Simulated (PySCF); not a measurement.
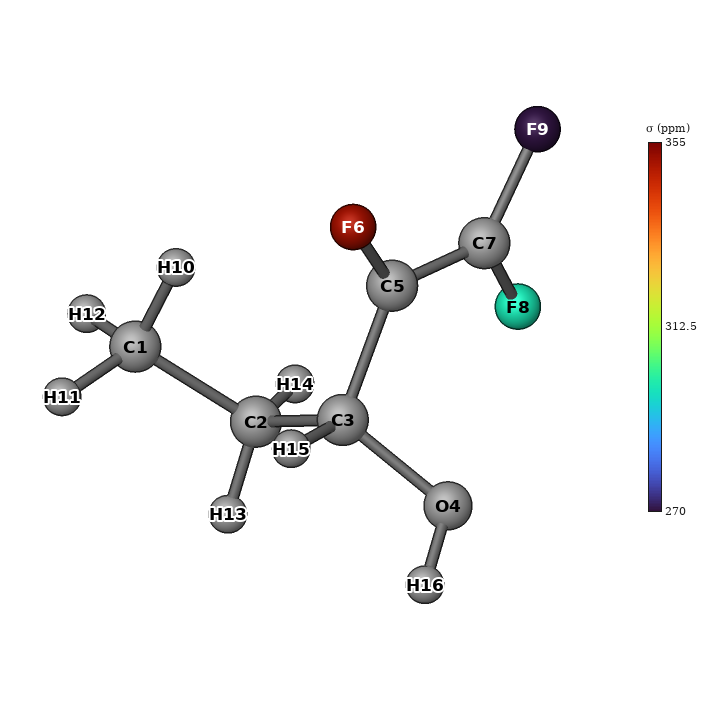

Atoms are coloured by their isotropic NMR shieldings (F only, the others grey). Geometry: a frame of a GFN2-xTB molecular-dynamics simulation, not a minimum. Level of theory: GIAO PBE0/pcSseg-1 NMR shielding, non-relativistic, gas phase (PySCF 2.14.0).

List the isotropic NMR shieldings of the F atoms.

```json
{"atom": "F6", "σ (ppm)": "350.7"}
{"atom": "F8", "σ (ppm)": "298.8"}
{"atom": "F9", "σ (ppm)": "270.5"}
```

Run time: the PBE0/pcSseg-1 NMR shielding run behind this (16 atoms in its input) took 85 s on one thread (processor not recorded).
